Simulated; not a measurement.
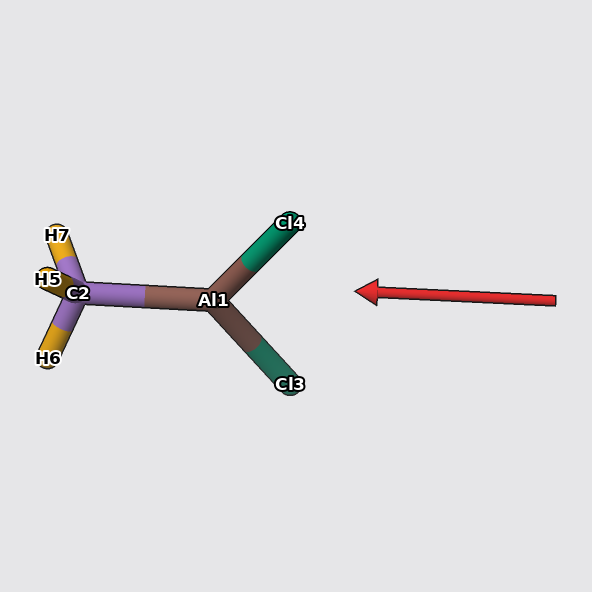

The arrow beside the molecule shows the direction of the dipole moment, from the negative to the positive end (its length means nothing). The geometry was computed by an optimisation with PBE0-D4/def2-TZVP. Properties computed with RKS PBE0-D4/def2-TZVP.

Q: How large is the dipole moment?

A: 2.03 D; it points from the side of Cl3, Cl4 to the side of H5, H6, H7 (the outermost atoms at the two ends).

Timing: the PBE0-D4/def2-TZVP relaxation behind this (7 atoms in its input) took 7.5 s (wall time) on 8 threads of Arm Neoverse V1. The host was shared, and the program was a development build.
